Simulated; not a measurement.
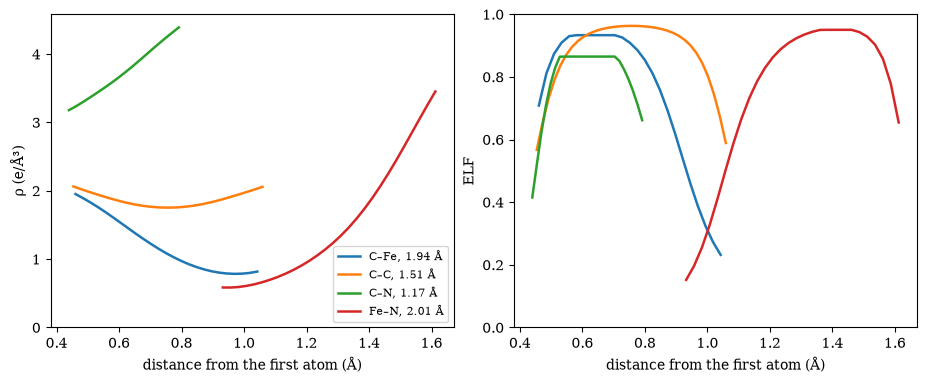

*C$_{6}$H$_{16}$FeN$_{6}$ (trans-Fe(CN)2(en)2) (charge +1, doublet). Total electron density and ELF along straight lines between neighbouring atoms. The curves leave out the atomic cores.*

Geometry: r2SCAN-D4/def2-SVP.

Theory: UKS PBE0-D4/def2-TZVP.

Input

```
crystal:
  periodic: [false, false, false]
  atoms:
    - {symbol: Fe, position_ang: [-0.000737, -0.000601, -0.000022]}
    - {symbol: C, position_ang: [-0.022081, 0.022345, 1.938689]}
    - {symbol: N, position_ang: [-0.032967, 0.035609, 3.110525]}
    - {symbol: C, position_ang: [0.022245, -0.022520, -1.938725]}
    - {symbol: N, position_ang: [0.035919, -0.035468, -3.110535]}
    - {symbol: N, position_ang: [2.012177, 0.099575, -0.026432]}
    - {symbol: C, position_ang: [2.414272, 1.486305, -0.368507]}
    - {symbol: C, position_ang: [1.478725, 2.419015, 0.368156]}
    - {symbol: N, position_ang: [0.093226, 2.012611, 0.026166]}
    - {symbol: H, position_ang: [2.365405, -0.147937, 0.904293]}
    - {symbol: H, position_ang: [2.429603, -0.555270, -0.693659]}
    - {symbol: H, position_ang: [3.466686, 1.680754, -0.106828]}
    - {symbol: H, position_ang: [2.301926, 1.601868, -1.458372]}
    - {symbol: H, position_ang: [1.594686, 2.307066, 1.458018]}
    - {symbol: H, position_ang: [1.669905, 3.472013, 0.106415]}
    - {symbol: H, position_ang: [-0.155399, 2.364992, -0.904580]}
    - {symbol: H, position_ang: [-0.562878, 2.428120, 0.693352]}
    - {symbol: N, position_ang: [-2.013040, -0.101481, -0.000647]}
    - {symbol: C, position_ang: [-2.418730, -1.483344, -0.358957]}
    - {symbol: C, position_ang: [-1.475906, -2.423138, 0.359419]}
    - {symbol: N, position_ang: [-0.095376, -2.013214, 0.000830]}
    - {symbol: H, position_ang: [-2.363525, 0.140434, 0.932102]}
    - {symbol: H, position_ang: [-2.428753, 0.562585, -0.660341]}
    - {symbol: H, position_ang: [-3.469109, -1.680343, -0.091192]}
    - {symbol: H, position_ang: [-2.314598, -1.586808, -1.450861]}
    - {symbol: H, position_ang: [-1.579522, -2.319169, 1.451325]}
    - {symbol: H, position_ang: [-1.669692, -3.474163, 0.091841]}
    - {symbol: H, position_ang: [0.147449, -2.363003, -0.931948]}
    - {symbol: H, position_ang: [0.570098, -2.426803, 0.660441]}
basis:
  gaussian: {orbitals: def2-TZVP, fitting: {mean_field: def2-universal-jkfit}, initial_orbitals: start.molden}
total_charge: 1
magnetization: {spin_polarized: true, initial_magnetization: 1}
hamiltonian: {xc: pbe0, dispersion: d4}
scf: {omitted_lower_state_checks: [starts]}
output: {orbitals: {seedname: orbitals}}
```

Launched as:

```sh
dft run in.yaml --threads 2 --pin off --events-out ev --progress --plain --max-ram 22528MiB --backend cuda --devices 0, --max-vram 18GiB
```

> What can be read from the curves?

C–Fe (1.94 Å): ρ is about 0.78 e/Å³ halfway; the ELF peaks at about 0.95 in the valence shell of C, 0.6 Å from its nucleus, and is about 0.40 at the midpoint.
C–C (1.51 Å): ρ at the midpoint is about 1.8 e/Å³; the ELF peaks at about 0.95 between the atoms (a covalent bond).
C–N (1.17 Å): the density is about 3.6 e/Å³ at the midpoint; the ELF peaks at about 0.85 between the atoms; a short, multiple covalent bond.
Fe–N (2.01 Å): ρ at the midpoint is about 0.61 e/Å³; the ELF peaks at about 0.95 in the valence shell of N, 0.6 Å from its nucleus, and is about 0.35 at the midpoint.

Run time: the PBE0-D4/def2-TZVP single point behind this (29 atoms in its input) took 11 s of wall time on one NVIDIA H100 GPU, with 2 threads of AMD EPYC 7R13. The host and GPU were shared, and the program was a development build.
